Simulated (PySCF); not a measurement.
## NMR shielding calculation, with input and output: C2H10BN

- system: C2H10BN
- method: GIAO B3LYP/pcSseg-1 NMR shielding, non-relativistic, gas phase (PySCF 2.14.0)

The geometry comes from this level: GFN2-xTB. It belongs to a series of runs on one base structure; here: B3LYP/pcSseg-1; grid level 1. Figures and captions count atoms from 1; the log counts them from 0 in places.

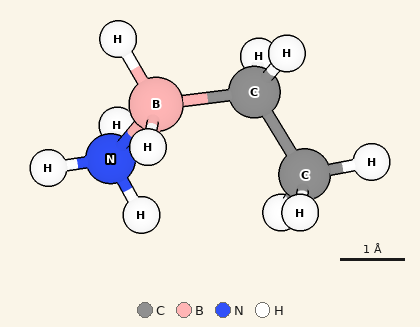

Fig. 1: The structure as given in the input (ball-and-stick view, seen at a tilt).

### Input file
```
{"job": {"kind": "nmr", "xc": "B3LYP", "basis": "pcSseg-1", "pop": true, "grid": 1}, "charge": 0, "multiplicity": 1}
C     -1.590519     0.181113    -0.087481
C     -0.652096    -0.669777     0.771980
B      0.761879     0.040156     1.151951
N      1.527679     0.299172    -0.291448
H     -1.750867     1.152132     0.377007
H     -2.562221    -0.298446    -0.208789
H     -1.186064     0.344653    -1.088839
H     -0.492868    -1.625427     0.259433
H     -1.180428    -0.914851     1.695344
H      1.487547    -0.674386     1.772675
H      0.637409     1.120486     1.640303
H      1.634026    -0.593578    -0.759689
H      0.934153     0.910371    -0.840631
H      2.431693     0.727910    -0.133958
```

The first line tells a small driver script what to run in PySCF; the rest is the geometry in Å.

Machine: 1 CPU thread, shared host.

Launched with:
```bash
OMP_NUM_THREADS=1 python <driver script> task.json out
```

### The program's output
```
final grid: 45384 points
cycle   1  E = -161.7513404364  dE =  1.095e-01  |g| = 5.216e-01  |ddm| = 2.948e+00
cycle   2  E = -161.7273227181  dE =  2.402e-02  |g| = 6.182e-01  |ddm| = 1.281e+00
cycle   3  E = -161.8353788970  dE = -1.081e-01  |g| = 5.821e-02  |ddm| = 7.176e-01
cycle   4  E = -161.8362078730  dE = -8.290e-04  |g| = 1.857e-02  |ddm| = 7.647e-02
cycle   5  E = -161.8362955587  dE = -8.769e-05  |g| = 4.393e-03  |ddm| = 1.803e-02
cycle   6  E = -161.8362999588  dE = -4.400e-06  |g| = 9.910e-04  |ddm| = 4.432e-03
cycle   7  E = -161.8363001466  dE = -1.878e-07  |g| = 3.877e-04  |ddm| = 9.092e-04
cycle   8  E = -161.8363001785  dE = -3.187e-08  |g| = 5.094e-05  |ddm| = 3.155e-04
cycle   9  E = -161.8363001791  dE = -6.194e-10  |g| = 1.206e-05  |ddm| = 5.691e-05
converged SCF energy = -161.8363001791

GIAO shielding tensors (ppm)
atom      isotropic    diamagn.    paramagn.     s11        s22        s33       span
  0 C      166.367     247.388     -81.021    150.653    166.218    182.231     31.578
  1 C      164.560     246.277     -81.717    159.647    163.720    170.314     10.667
  2 B      112.761     187.720     -74.959     99.925    113.885    124.474     24.549
  3 N      219.778     315.339     -95.561    205.426    216.253    237.655     32.228
  4 H       30.917      30.735       0.183     27.225     28.748     36.780      9.555
  5 H       30.277      29.546       0.731     25.618     28.106     37.107     11.489
  6 H       31.371      32.753      -1.382     27.138     30.971     36.003      8.865
  7 H       31.641      32.143      -0.503     27.818     30.187     36.917      9.099
  8 H       30.929      30.484       0.445     26.335     29.389     37.065     10.730
  9 H       29.541      30.417      -0.876     26.157     29.920     32.547      6.389
 10 H       29.790      30.797      -1.007     26.482     29.803     33.085      6.604
 11 H       29.561      30.897      -1.336     24.145     26.176     38.363     14.218
 12 H       28.523      31.928      -3.405     21.684     27.223     36.660     14.976
 13 H       28.874      28.501       0.373     22.650     24.879     39.092     16.442
```

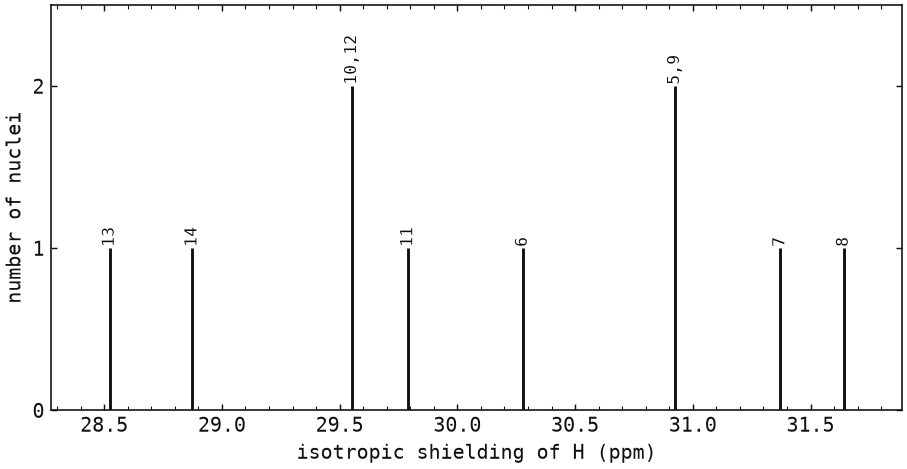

Fig. 2: Isotropic shieldings of the hydrogen nuclei in this fixed geometry, labelled by atom number; shielding grows to the right, so chemical shift grows to the left. The least shielded is H13 (28.5 ppm), the most shielded H8 (31.6 ppm).

### Key numbers

```tsv
quantity	value
outcome	converged
total energy	−161.836300 hartree
HOMO	−7.10 eV
LUMO	−0.06 eV
dipole moment	4.88 D
isotropic shielding, C	164.6 to 166.4 ppm
isotropic shielding, B	112.8 ppm
isotropic shielding, N	219.8 ppm
isotropic shielding, H	28.5 to 31.6 ppm
wall time	5.3 s
peak memory	0.65 GiB
```

### Remarks

Settings chosen away from the usual ones: B3LYP/pcSseg-1; grid level 1.

Hardware: one thread of Arm Neoverse V2. The machine was shared with other jobs.
